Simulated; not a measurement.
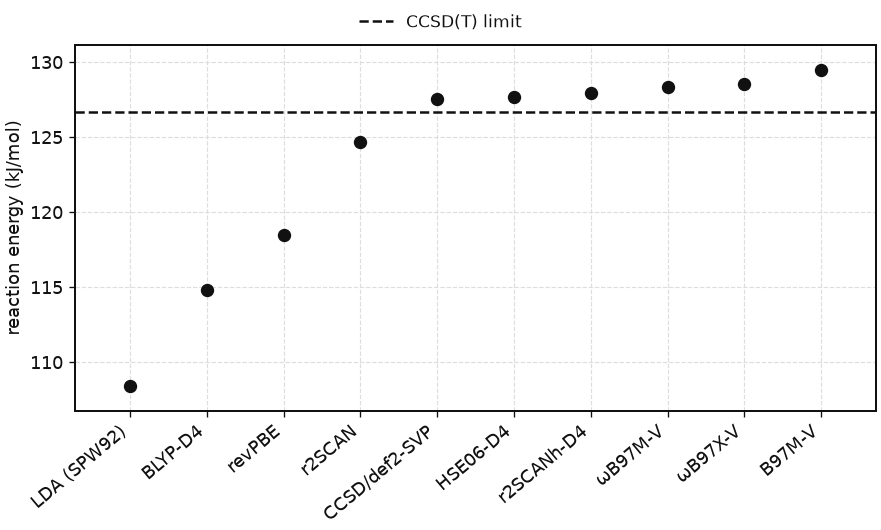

Electronic reaction energy of CdSiH₃OCl ([SiH3][O][Cd][Cl]) + NH₃ (N) → CdSiNH₅O ([NH2][Cd][O][SiH3]) + HCl (Cl) (SMILES in brackets) at several levels (functionals in def2-TZVPP unless a basis is named), isolated molecules at PBE0-D4 triple-zeta geometries, minima by their frequencies, no zero-point or thermal terms. The line is frozen-core CCSD(T) at the basis limit (MP2 extrapolated from triple and quadruple zeta, plus CCSD(T) less MP2 in a smaller set). No dispersion term is added to revPBE and r2SCAN. The distance of CCSD/def2-SVP to the limit includes basis error. Core potentials past Kr. The limit lies 8.6 kJ/mol from CCSD(T)/def2-TZVPP, so the line itself is uncertain by a part of that.

Question: Which level comes closest to the line (CCSD(T) limit), and which misses most?

Answer: Closest CCSD/def2-SVP (127.5 kJ/mol), against 126.7 kJ/mol; farthest LDA (SPW92) (108.4 kJ/mol).

Question: Give the values.

Answer:
| level | kJ/mol | less CCSD(T) limit |
| --- | --- | --- |
| LDA (SPW92) | 108.4 | −18.2 |
| BLYP-D4 | 114.8 | −11.9 |
| revPBE | 118.5 | −8.2 |
| r2SCAN | 124.7 | −2.0 |
| CCSD/def2-SVP | 127.5 | 0.9 |
| HSE06-D4 | 127.7 | 1.0 |
| r2SCANh-D4 | 127.9 | 1.2 |
| ωB97M-V | 128.4 | 1.7 |
| ωB97X-V | 128.5 | 1.9 |
| B97M-V | 129.5 | 2.8 |
| CCSD(T) limit | 126.7 | 0.0 |

Note: outer-core shells are correlated without core-valence functions, which makes the correlated values less sure; one conformer of each flexible molecule.
